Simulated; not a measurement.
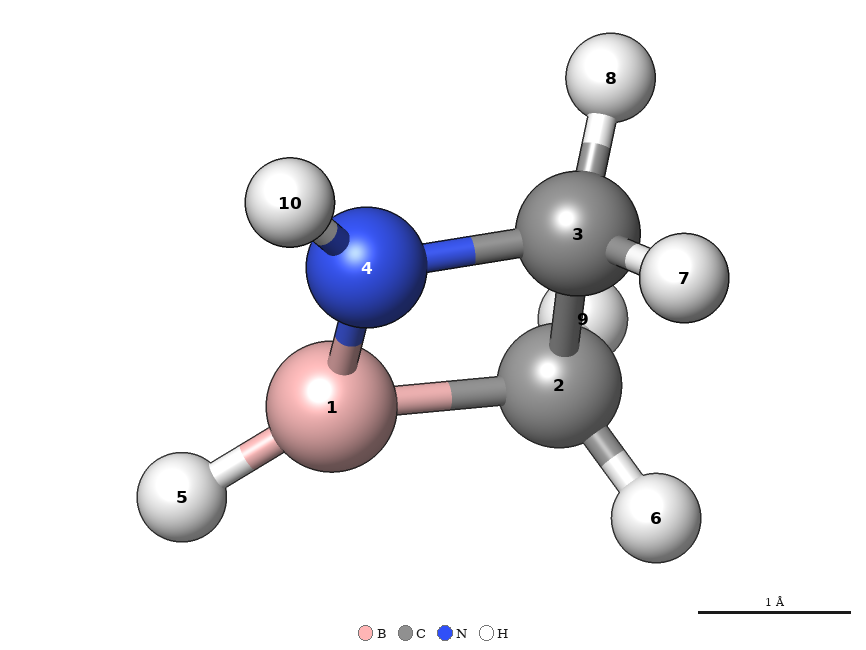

The atoms are numbered. The geometry was computed by an optimisation with PBE0-D4/def2-TZVP. No frequency run is at hand to confirm it as a minimum.

Which bond is the longest?

Answer. B1–C2, 1.595 Å.

What is the dihedral angle N4–B1–C2–C3?

Answer. 0° in size, that is syn (eclipsed).

Cost: the PBE0-D4/def2-TZVP run behind this (10 atoms in its input) took 18 s of wall time on 2 threads of Arm Neoverse V1. The host was shared, so the time is rough. The program was a development build.
